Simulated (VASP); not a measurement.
**AlN (F-43m) under biaxial strain in the (110) plane**

Wanted: the response of AlN to biaxial strain in the (110) plane, as a table, with a fit that predicts a row left out.

Main program and level: VASP 6.6.1; LDA; plane waves and PAW (Al, N); cell typed or built by script, in the first sound run; inputs show where later runs differ.

## Step 1: The starting structure

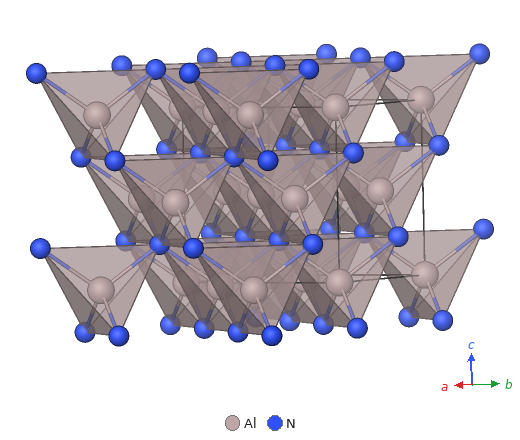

The starting structure, seen slightly off an axis (aluminium light grey, nitrogen blue). 2×1×1 cells are drawn. This picture shows the conventional cell, with its axes. Some periodic images of atoms are drawn too.

Structure file:

```xyz
2
Lattice="0.0000 2.1900 2.1900 2.1900 0.0000 2.1900 2.1900 2.1900 0.0000" Properties=species:S:1:pos:R:3 pbc="T T T"
Al    0.0000    0.0000    0.0000
N     1.0950    1.0950    1.0950
```

## Step 2: Relax the crystal, LDA

The series starts from the cell that this level prefers, so that zero strain is near zero stress.

This step took 2 runs in a row; the last is shown.

Level: LDA; plane waves and PAW (Al, N); cell typed or built by script.

INCAR

```
SYSTEM = AlN
PREC = Accurate
ENCUT = 600
EDIFF = 1E-07
NELM = 120
ISMEAR = 0
SIGMA = 0.02
LREAL = .FALSE.
ALGO = Normal
GGA = CA
NBANDS = 10
LASPH = .TRUE.
LORBIT = 11
LWAVE = .FALSE.
LCHARG = .FALSE.
KPAR = 16
IBRION = 2
NSW = 40
ISIF = 3
EDIFFG = -0.005
POTIM = 0.4
```

POSCAR

```
AlN
1.0
    0.0000000000      2.1729629977      2.1729629977
    2.1729629977      0.0000000000      2.1729629977
    2.1729629977      2.1729629977      0.0000000000
Al N
1 1
Direct
    0.0000000000      0.0000000000      0.0000000000
    0.2500000000      0.2500000000      0.2500000000
```

KPOINTS

```
Automatic mesh
0
Gamma
12 12 12
0 0 0
```

The projector-augmented-wave data sets are Al and N (LDA family, release 64).

The run is started by

```bash
$ mpirun -np 16 vasp_std
```

The log of the run:

```text
[banner, memory and clock lines left out]
running   16 mpi-ranks, on    1 nodes
[...]
|                                                                             |
|           W    W    AA    RRRRR   N    N  II  N    N   GGGG   !!!           |
|           W    W   A  A   R    R  NN   N  II  NN   N  G    G  !!!           |
|           W    W  A    A  R    R  N N  N  II  N N  N  G       !!!           |
|           W WW W  AAAAAA  RRRRR   N  N N  II  N  N N  G  GGG   !            |
|           WW  WW  A    A  R   R   N   NN  II  N   NN  G    G                |
|           W    W  A    A  R    R  N    N  II  N    N   GGGG   !!!           |
|                                                                             |
|     For optimal performance we recommend to set                             |
|       NCORE = 2 up to number-of-cores-per-socket                            |
|     NCORE specifies how many cores store one orbital (NPAR=cpu/NCORE).      |
|     This setting can greatly improve the performance of VASP for DFT.       |
[...]
|     Unfortunately you need to use the default for GW and RPA                |
|     calculations (for HF NCORE is supported but not extensively tested      |
|     yet).                                                                   |
|                                                                             |

 LDA part: xc-table for (Slater(with rela. corr.)+CA(PZ))
 , standard interpolation
 POSCAR, INCAR and KPOINTS ok, starting setup
[...]
entering main loop
       N       E                     dE             d eps       ncg     rms          rms(c)
DAV:   1     0.121295161561E+02    0.12130E+02   -0.44324E+03  1456   0.769E+02
DAV:   2    -0.180827623717E+02   -0.30212E+02   -0.29360E+02  1794   0.139E+02
DAV:   3    -0.189339140754E+02   -0.85115E+00   -0.85003E+00  1774   0.232E+01
DAV:   4    -0.189373993829E+02   -0.34853E-02   -0.34851E-02  1628   0.172E+00
[...]
DAV:  10    -0.163761952241E+02   -0.19680E-04   -0.63420E-05  1566   0.609E-02    0.412E-02
DAV:  11    -0.163761938755E+02    0.13486E-05   -0.13174E-06  1622   0.881E-03    0.811E-03
DAV:  12    -0.163761938750E+02    0.54604E-09   -0.33902E-08   886   0.159E-03
   1 F= -.16376194E+02 E0= -.16376194E+02  d E =-.163762E+02
[...]
reached required accuracy - stopping structural energy minimisation
```

Elapsed: 5.8 s, on 16 MPI ranks of AMD EPYC 7R43, shared host; peak memory 2 GiB.

The logs omit lines about the potential files and the build; timing stands in the text.

From OUTCAR (step 2):

```text
  Total        0.0012619      0.0012619      0.0012619      0.0000000     -0.0000000      0.0000000
  in kB        0.0985224      0.0985224      0.0985224      0.0000000     -0.0000000      0.0000000
  external PRESSURE =       0.0985224 kB  Pullay stress =       0.0000000 kB

 POSITION                                       TOTAL-FORCE (eV/Angst)
 -----------------------------------------------------------------------------------
      0.00000      0.00000      0.00000        -0.000000     -0.000000     -0.000000
      1.08648      1.08648      1.08648         0.000000      0.000000      0.000000
 -----------------------------------------------------------------------------------
    total drift:                               -0.000000     -0.000000     -0.000000

  FREE ENERGIE OF THE ION-ELECTRON SYSTEM (eV)
  ---------------------------------------------------
  free  energy   TOTEN  =       -16.3761938750 eV

  energy  without entropy=      -16.3761938750  energy(sigma->0) =      -16.37619387

 reached required accuracy - stopping structural energy minimisation

[... 3 further parts left out ...]
[key lines of the parts left out:]
E-fermi :   6.0464
```

Numbers from this step:

```
energy(sigma→0) of the program : -16.3762 eV
stress, compression positive   : 0.01 along [110], 0.01 across it (mean), GPa
volume                         : 20.520 Å³
ionic steps                    : 1
```

## Step 3: Strain along the normal, LDA

One member in full: the plane is strained by -1 %, and the strain along the normal is moved by secant steps until the normal stress is under 0.012 GPa or five steps are spent; the atoms relax at each step.

This step took 4 runs, each at a new trial strain with the atoms of the one before; the last is shown.

Level: LDA; plane waves and PAW (Al, N); cell typed or built by script.

Edit INCAR of step 2 so:

```diff
@@ -15,7 +15,7 @@
 LCHARG = .FALSE.
-KPAR = 16
-IBRION = 2
-NSW = 40
-ISIF = 3
-EDIFFG = -0.005
-POTIM = 0.4
+KPAR = 4
+IBRION = 1
+NSW = 25
+ISIF = 2
+EDIFFG = -0.004
+POTIM = 0.3
```

POSCAR

```
AlN
1.0
    0.0166497250      2.1678830920      2.1512333680
    2.1678830920      0.0166497250      2.1512333680
    2.1845328170      2.1845328170      0.0000000000
Al N
1 1
Direct
    0.0011722067      0.0011722067      0.9988277933
    0.2488277933      0.2488277933      0.2511722067
```

KPOINTS is that of step 2.

The run is started by

```bash
$ mpirun -np 4 vasp_std
```

The log of the run:

```text
[banner, memory and clock lines left out]
running    4 mpi-ranks, on    1 nodes
[...]
LDA part: xc-table for (Slater(with rela. corr.)+CA(PZ))
 , standard interpolation
 POSCAR, INCAR and KPOINTS ok, starting setup
[...]
entering main loop
       N       E                     dE             d eps       ncg     rms          rms(c)
DAV:   1     0.111561551707E+02    0.11156E+02   -0.43497E+03  5752   0.762E+02
DAV:   2    -0.181220298988E+02   -0.29278E+02   -0.28253E+02  6770   0.140E+02
DAV:   3    -0.189609850473E+02   -0.83896E+00   -0.83795E+00  6596   0.229E+01
DAV:   4    -0.189645112767E+02   -0.35262E-02   -0.35261E-02  6290   0.178E+00
[...]
DAV:  10    -0.163697092033E+02   -0.20473E-04   -0.54580E-05  6086   0.563E-02    0.398E-02
DAV:  11    -0.163697080396E+02    0.11637E-05   -0.15263E-06  6296   0.911E-03    0.657E-03
DAV:  12    -0.163697080459E+02   -0.62146E-08   -0.79926E-08  3442   0.237E-03
   1 F= -.16369708E+02 E0= -.16369708E+02  d E =-.163697E+02
 BRION: g(F)=  0.257E-06 g(S)=  0.000E+00
 reached required accuracy - stopping structural energy minimisation
```

The job ended after 23 s (4 MPI ranks; peak memory 0.6 GiB; 82 s of CPU time).

Parts of OUTCAR (step 3):

```text
  Total        0.3676570      0.3676570      0.4864460     -0.3677383      0.0000000      0.0000000
  in kB       29.1333094     29.1333094     38.5461992    -29.1397538      0.0000000      0.0000000
  external PRESSURE =      32.2709393 kB  Pullay stress =       0.0000000 kB

 POSITION                                       TOTAL-FORCE (eV/Angst)
 -----------------------------------------------------------------------------------
      2.18453      2.18453      0.00504        -0.000000     -0.000000      0.002108
      1.09227      1.09227      1.07057         0.000000      0.000000     -0.002108
 -----------------------------------------------------------------------------------
    total drift:                               -0.000003     -0.000003     -0.000007

  FREE ENERGIE OF THE ION-ELECTRON SYSTEM (eV)
  ---------------------------------------------------
  free  energy   TOTEN  =       -16.3697080459 eV

  energy  without entropy=      -16.3697080459  energy(sigma->0) =      -16.36970805

[... 1 part as in an earlier step ...]

[... 3 further parts left out ...]
[key lines of the parts left out:]
E-fermi :   6.1336
```

This run gave:

- energy(sigma→0) of the program: -16.3697 eV
- stress, compression positive: 0.00 along [110], 4.84 across it (mean), GPa
- ionic steps: 1

## Step 4: Band edges, HSE06

Short lines in KPOINTS_OPT sample the zone centre along and across the axis, for masses, and the other valleys.

Level: HSE06; plane waves and PAW (Al, N); cell typed or built by script.

INCAR

```
SYSTEM = AlN
PREC = Accurate
ENCUT = 600
EDIFF = 1E-06
NELM = 100
ISMEAR = 0
SIGMA = 0.02
LREAL = .FALSE.
ALGO = Normal
LHFCALC = .TRUE.
AEXX = 0.25
GGA = PE
HFSCREEN = 0.2
LASPH = .TRUE.
NBANDS = 9
PRECFOCK = Fast
LWAVE = .FALSE.
LCHARG = .FALSE.
KPAR = 4
```

POSCAR is that of step 3.

KPOINTS

```
Automatic mesh
0
Gamma
6 6 6
0 0 0
```

KPOINTS_OPT

```
Line mode
6
Line-mode
Reciprocal
  0.00000000   0.00000000   0.00000000
  0.01229232   0.01229232   0.02458463

  0.00000000   0.00000000   0.00000000
 -0.01210494   0.01210494   0.00000000

  0.31000000   0.31000000   0.00000000
  0.50000000   0.50000000   0.00000000

  0.00000000   0.31000000   0.31000000
  0.00000000   0.50000000   0.50000000

  0.45000000   0.45000000   0.45000000
  0.50000000   0.50000000   0.50000000

  0.45000000   0.00000000   0.00000000
  0.50000000   0.00000000   0.00000000

  0.42500000   0.42500000   0.00000000
  0.42513249   0.44225147   0.01738396

  0.50000000   0.50000000   0.50000000
  0.48789506   0.51210494   0.50000000
```

The run is started by

```bash
$ mpirun -np 4 vasp_std
```

The log of the run:

```text
[banner, memory and clock lines left out]
running    4 mpi-ranks, on    1 nodes
[...]
|                                                                             |
|               ----> ADVICE to this user running VASP <----                  |
|                                                                             |
|     You enforced a specific xc type in the INCAR file but a different       |
|     [... a line on the potential file left out ...]
|     I HOPE YOU KNOW WHAT YOU ARE DOING!                                     |
|                                                                             |

 LDA part: xc-table for (Slater+PW92), standard interpolation
 found WAVECAR, reading the header
 POSCAR, INCAR and KPOINTS ok, starting setup
[...]
reading WAVECAR
 the WAVECAR file was read successfully
 initial charge from wavefunction
 entering main loop
       N       E                     dE             d eps       ncg     rms          rms(c)
DAV:   1    -0.174536229711E+02   -0.17454E+02   -0.10410E+00   830   0.747E+00    0.951E+00
DAV:   2    -0.174546511893E+02   -0.10282E-02   -0.15208E-02  1064   0.122E+00    0.617E+00
DAV:   3    -0.174528581743E+02    0.17930E-02   -0.43857E-03   887   0.391E-01    0.370E+00
DAV:   4    -0.174524990724E+02    0.35910E-03   -0.36141E-04  1018   0.120E-01    0.218E+00
[...]
DAV:   8    -0.174522449103E+02    0.60651E-05   -0.20741E-06   778   0.133E-02    0.246E-01
DAV:   9    -0.174522430739E+02    0.18364E-05   -0.73329E-07   429   0.829E-03    0.144E-01
DAV:  10    -0.174522425718E+02    0.50209E-06   -0.26052E-07   429   0.557E-03
   1 F= -.17452243E+02 E0= -.17452243E+02  d E =-.194907E-41
 Start KPOINTS_OPT (optional k-point list driver)
k-point batch [1-46\48]
       N       E                     dE             ncg
DAV:   1     0.166295631226E+04   -0.10444E+05      828
DAV:   2     0.105516175782E+03   -0.15574E+04     1142
DAV:   3     0.373272177965E+02   -0.68189E+02      900
DAV:   4     0.368316619016E+02   -0.49556E+00     1026
DAV:   5     0.368293430656E+02   -0.23188E-02     1036
DAV:   6     0.368293249715E+02   -0.18094E-04     1091
DAV:   7     0.368293247554E+02   -0.21608E-06      820
k-point batch [47-48\48]
       N       E                     dE             ncg
DAV:   1     0.121486921497E+05   -0.56940E+03       36
DAV:   2     0.120794719238E+05   -0.69220E+02       45
DAV:   3     0.120738107752E+05   -0.56611E+01       38
DAV:   4     0.120737703239E+05   -0.40451E-01       39
DAV:   5     0.120737698873E+05   -0.43663E-03       40
DAV:   6     0.120737698816E+05   -0.57241E-05       38
DAV:   7     0.120737698815E+05   -0.90489E-07       32
```

Wall time 6.2 min (4 MPI ranks); peak memory 0.96 GiB; 25 min of CPU time.

OUTCAR, selected parts (step 4):

```text
  LATTYP: Found a body centered orthorhombic cell.
 ALAT       =     3.0423034034
 B/A-ratio  =     1.0154792365
 C/A-ratio  =     1.4142135630

 Subroutine GETGRP returns: Found  4 space group operations
 (whereof  4 operations were pure point group operations)

The static configuration has the point symmetry C_2v.

 Found     46 irreducible k-points:

   k-points           NKPTS =     46   k-points in BZ     NKDIM =    216   number of bands    NBANDS=      9

   dimension x,y,z NGX =    24 NGY =   24 NGZ =   28
   dimension x,y,z NGXF=    48 NGYF=   48 NGZF=   56

   ENCUT  =  600.0 eV  44.10 Ry    6.64 a.u.   6.10  6.10  6.17*2*pi/ulx,y,z

   NELECT =       8.0000    total number of electrons

  exchange ACFDT corr.  =         0.00000000  see jH, gK, PRB 81, 115126

 E-fermi :   5.5563

 k-point     1 :       0.0000    0.0000    0.0000
  band No.  band energies     occupation
      1     -11.3514      2.00000
      2       5.2342      2.00000
      3       5.3332      2.00000
      4       5.3707      2.00000
      5      11.1731      0.00000
      6      19.6640      0.00000
      7      19.8765      0.00000
      8      20.0938      0.00000
      9      25.0203      0.00000

 k-point     2 :       0.1667    0.0000    0.0000
  band No.  band energies     occupation
      1     -10.9043      2.00000
      2       3.3714      2.00000
      3       5.0806      2.00000
      4       5.1946      2.00000
      5      12.6365      0.00000
      6      19.0580      0.00000
      7      19.8599      0.00000
      8      20.1521      0.00000
      9      23.0484      0.00000

 POSITION                                       TOTAL-FORCE (eV/Angst)
 -----------------------------------------------------------------------------------
      2.18453      2.18453      0.00504         0.000000      0.000000     -0.004705
      1.09227      1.09227      1.07057        -0.000000     -0.000000      0.004705
 -----------------------------------------------------------------------------------
    total drift:                               -0.000000     -0.000001      0.000113

  FREE ENERGIE OF THE ION-ELECTRON SYSTEM (eV)
  ---------------------------------------------------
  free  energy   TOTEN  =       -17.4522425718 eV

  energy  without entropy=      -17.4522425718  energy(sigma->0) =      -17.45224257

[... 1 part as in an earlier step ...]

[... 7 further parts left out ...]
```

This run gave:

```
energy(sigma→0) of the program : -17.4522 eV
```

## Step 5: All members

Hybrid runs start from orbitals of a short LDA run, not shown.

Runs beyond LDA use the data sets made with LDA; this shifts their levels slightly, and their total energies have another zero.

The other members went through these steps as far as the tables show, with the same cutoff and, step by step, the same mesh; 47 runs are not shown. The session took 4.6 core hours (wall time by ranks) on a shared machine.

```tsv
in-plane strain (%)	strain along the normal (%)	in-plane stress, tension positive (GPa)	energy above the unstrained row (meV/atom)	gap on the mesh, LDA (eV)
-2.000	1.121	-9.795	12.687	3.035
-1.500	0.819	-7.306	7.185	3.093
-1.000	0.532	-4.841	3.243	3.144
-0.500	0.261	-2.405	0.850	3.190
0	0.000	-0.010	0.000	3.230
0.500	-0.243	2.349	0.663	3.183
1.000	-0.472	4.659	2.823	3.136
1.500	-0.694	6.904	6.459	3.089
2.000	-0.901	9.104	11.550	3.044
```

Slopes at zero strain, from cubics through all rows: strain ratio -0.502, stress over strain 476 GPa.

Band edges at HSE06, counted from the valence-band top at Γ, with one row partly withheld:

```tsv
in-plane strain (%)	gap (eV)	conduction band at Γ (eV)	Δ or X valley along z (eV)	Δ or X valley along x (eV)	L valley along [111] (eV)	L valley along [-111] (eV)	second valence level below the top (eV)	third valence level below the top (eV)
-2.000	4.415	5.860	4.415	4.516	9.330	9.030	0.085	0.284
-1.500	4.468	5.834	4.469	4.539	9.260	9.043	0.060	0.209
-1.000	4.516	5.802	4.516	4.559	9.187	9.047	0.037	0.136
-0.500	4.557	5.764	4.557	4.577	9.111	9.043	0.018	0.067
0	4.592	5.721	4.592	4.592	9.033	9.033	0.000	0.000
0.500	4.541	5.607	4.558	4.541	8.888	8.950	0.048	0.064
1.000	4.490	5.491	4.521	4.490	8.744	8.864	0.096	0.124
1.500	4.440	?	4.481	4.440	8.601	8.773	0.143	0.183
2.000	4.391	5.255	4.440	4.391	8.459	8.678	0.189	0.239
```

Conduction masses, in electron masses:

```tsv
in-plane strain (%)	conduction mass at Γ, along the axis	conduction mass at Γ, across it
-2.000	0.290	0.326
-1.500	0.290	0.317
-1.000	0.291	0.310
-0.500	0.294	0.304
0	0.297	0.297
0.500	0.298	0.289
1.000	0.299	0.282
1.500	0.300	0.275
2.000	0.303	0.271
```

## Step 6: A fit to the known rows

The quantity to fit is the conduction level at Γ above the mean of the three top valence levels at HSE06: 5.983, 5.924, 5.860, 5.792, 5.721, 5.644, 5.565, 5.397 eV in the rows shown.

Fitting a parabola to the 8 known rows (e: strain in %) gives E = − 0.007581 e² − 0.1468 e + 5.720 in eV; the residuals are 7.4e-4 eV r.m.s.

At e = 1.5 this predicts 5.4830 eV.

## Step 7: Prediction against calculation

The calculation gives 5.4825 eV, so the prediction is 0.0005 eV too high.

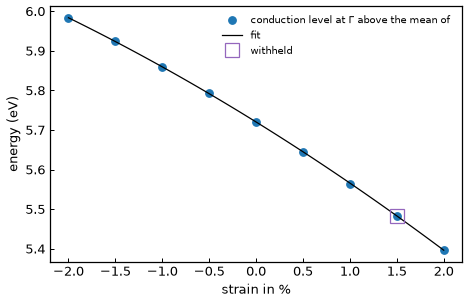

The rows, the fit and the withheld row.

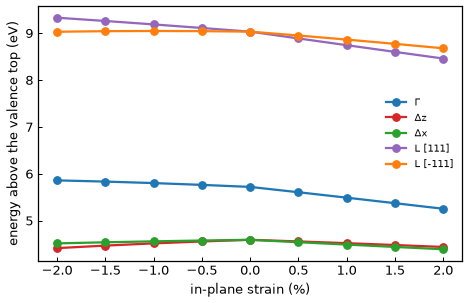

Conduction valleys at HSE06.

## Step 8: Results

```json
{
 "ratio of normal to in-plane strain": "-0.502",
 "biaxial modulus": "476 GPa",
 "gap of the unstrained cell, HSE06": "4.59 eV",
 "slope at zero strain of the conduction level at Γ above the mean of the three top valence levels, HSE06": "-147 meV per %",
 "error of the predicted row": "0.5 meV"
}
```

In words: As a check, the curvature of the energy gives 474 GPa for the same modulus (energy per volume = M × strain²), 0 % from the slope of the stress. The energy also has a linear term worth 0.14 GPa that the stress column lacks, a mark of the finite basis. At HSE06 the lowest conduction valley is Δ or X throughout, and the gap runs between 4.39 and 4.59 eV. Hole masses are left out throughout, since the top bands are degenerate or cross in many series; of conduction masses, those of the Γ, L and (for Si and Ge under (001) strain) Δ valleys are kept where they change by under an eighth between rows. HSE06 ran on a coarser mesh than the semilocal levels. Spin-orbit coupling is left out at HSE06, so the valence splittings there lack it. Δ or X levels are the lowest on their line, refined by a parabola unless they lie at X; the gap is read from all points sampled and can differ from the lowest valley by some meV, or by tens of meV where strain moves the valence top off Γ. Temperature, zero-point motion and excitons are left out.

[Lines on the potential files, build, host, timing and source positions are cut from VASP's logs without a mark.]

[Logs are printed without paths, hosts, clocks, repeated set-up lines and the standing remarks that a program may print on its own settings, such as how far it seeks lower states.]

[Hosts, paths, dates, database ids (printed as entryN), source tags and the programs' standing remarks are cut or masked in the printed files.]

[In band tables of VASP the shares of atoms and orbitals are scaled to a sum of 1 inside the atoms' spheres.]
